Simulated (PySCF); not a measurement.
# Excited-state calculation of C4H12OSi

System: C4H12OSi, SMILES CCCCO[SiH3].
Method: TDDFT PBE0/def2-SVPD, vertical, gas phase, core orbitals frozen in the response (PySCF 2.14.0).

The geometry comes from this level: GFN2-xTB.

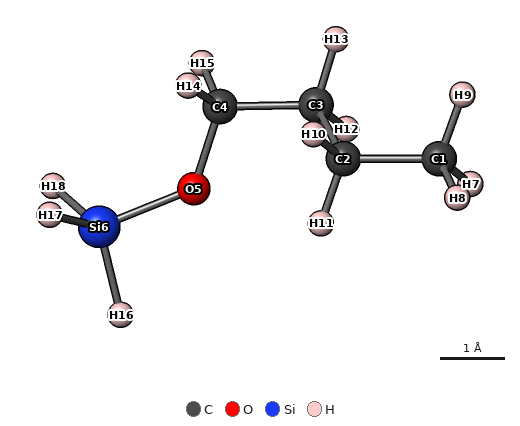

**Figure 1.** The structure as given in the input (ball-and-stick view, seen at a tilt; atoms are numbered from 1 in the order of the input).

Input
```
{"job": {"kind": "uv", "xc": "PBE0", "basis": "def2-SVPD", "nstates": 6, "ntriplets": 2}, "charge": 0, "multiplicity": 1}
C     -2.777002    -0.486954     0.054976
C     -1.340612    -0.137394    -0.311244
C     -0.608256     0.538313     0.845490
C      0.840554     0.857522     0.489039
O      1.548035    -0.327046     0.269234
Si     3.052232    -0.548472    -0.278419
H     -2.800999    -1.164791     0.905158
H     -3.276766    -0.968468    -0.782051
H     -3.332845     0.410759     0.317513
H     -1.337177     0.529192    -1.177142
H     -0.798638    -1.043893    -0.584797
H     -0.613955    -0.123278     1.713663
H     -1.113379     1.467561     1.116756
H      0.875434     1.482060    -0.412969
H      1.314253     1.418599     1.305341
H      3.074532    -2.000807    -0.311051
H      3.236108     0.074501    -1.594583
H      4.049721     0.028912     0.629150
```

The first line tells a small driver script what to run in PySCF; the rest is the geometry in Å.

Run on 1 CPU thread, shared host.

Launch command:
```bash
OMP_NUM_THREADS=1 python <driver script> task.json out
```

Output
```
coarse grid: 14496 points
cycle   1  E = -523.5646552017  dE =  4.011e-01  |g| = 6.676e-01  |ddm| = 5.214e+00
cycle   2  E = -523.4209434413  dE =  1.437e-01  |g| = 1.084e+00  |ddm| = 1.863e+00
cycle   3  E = -523.6560431629  dE = -2.351e-01  |g| = 9.765e-02  |ddm| = 1.196e+00
cycle   4  E = -523.6577607671  dE = -1.718e-03  |g| = 4.135e-02  |ddm| = 1.724e-01
cycle   5  E = -523.6581875250  dE = -4.268e-04  |g| = 5.136e-03  |ddm| = 6.230e-02
cycle   6  E = -523.6581933857  dE = -5.861e-06  |g| = 1.384e-03  |ddm| = 1.266e-02
final grid: 132432 points
cycle   7  E = -523.7340600044  dE = -3.079e-05  |g| = 9.622e-03  |ddm| = 1.120e-01
cycle   8  E = -523.7340444003  dE =  1.560e-05  |g| = 1.308e-02  |ddm| = 2.587e-02
cycle   9  E = -523.7340802915  dE = -3.589e-05  |g| = 1.333e-03  |ddm| = 1.447e-02
cycle  10  E = -523.7340806832  dE = -3.917e-07  |g| = 1.528e-04  |ddm| = 1.646e-03
cycle  11  E = -523.7340806882  dE = -4.975e-09  |g| = 4.836e-05  |ddm| = 3.656e-04
cycle  12  E = -523.7340806888  dE = -5.754e-10  |g| = 1.433e-05  |ddm| = 9.989e-05
```

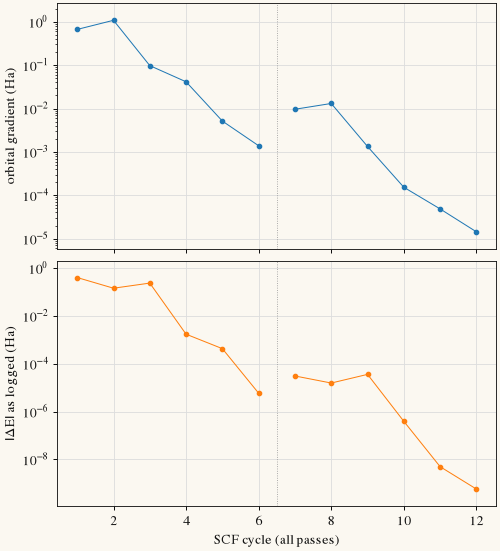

**Figure 2.** Convergence of the self-consistent field: orbital gradient and size of the energy change against the SCF cycle. The dotted line marks the change from a coarse to the final integration grid. The first 6 cycles use a coarse grid, the final grid takes over at cycle 7, and the field converges after 12 cycles in all.

```
converged SCF energy = -523.7340806888

Static polarisability (au): isotropic 80.294, principal 71.704 75.969 93.210

Singlet excitations
state   eV       nm        f      main configurations
  1   6.8411    181.2   0.00203   H->L 0.97
  2   7.4582    166.2   0.01545   H-1->L 0.95
  3   7.8081    158.8   0.04215   H->L+1 0.93
  4   8.1019    153.0   0.00072   H->L+4 0.40, H->L+2 0.40, H->L+3 0.14
  5   8.1529    152.1   0.00699   H->L+3 0.49, H->L+2 0.39
  6   8.3616    148.3   0.01741   H->L+4 0.36, H-1->L+1 0.20, H->L+3 0.18

Triplet excitations (Tamm-Dancoff, eV): 6.5444 7.1117
```

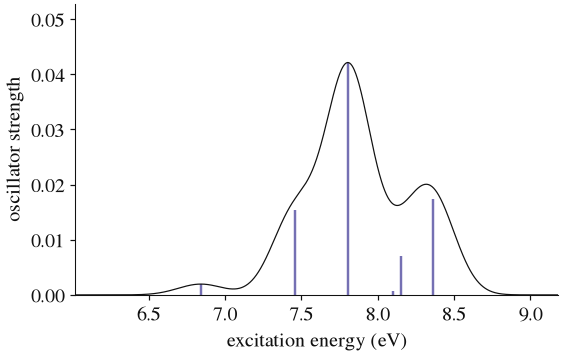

**Figure 3.** Computed excitations as sticks (degenerate states added up, dark ones marked on the axis), with a Gaussian envelope of 0.35 eV full width at half maximum, scaled to the tallest. Of the 6 states the lowest lies at 6.84 eV (f = 0.002); the strongest line is at 7.81 eV, or 159 nm (f = 0.042).

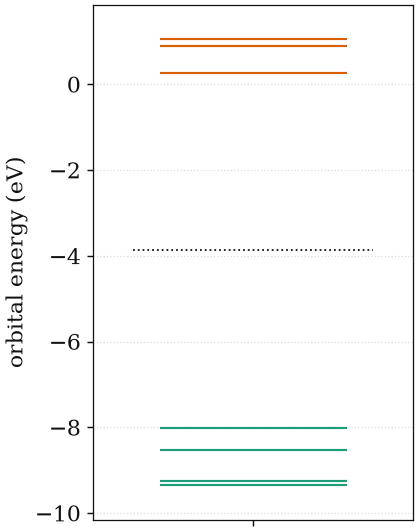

**Figure 4.** Orbital energies near the frontier; the dotted line parts filled from empty levels, and levels within 0.02 eV of each other stand side by side. Highest filled −8.00 eV, lowest empty 0.26 eV, 8.26 eV apart.

Summary

```tsv
quantity	value
outcome	converged
total energy	−523.734081 hartree
HOMO	−8.00 eV
LUMO	0.26 eV
dipole moment	0.94 D
mean polarisability	80.29 a.u.
lowest singlet excitation	6.84 eV
wall time	18 s
peak memory	0.89 GiB
```

Hardware used: one thread of AMD EPYC 9B45. The machine was shared with other jobs.
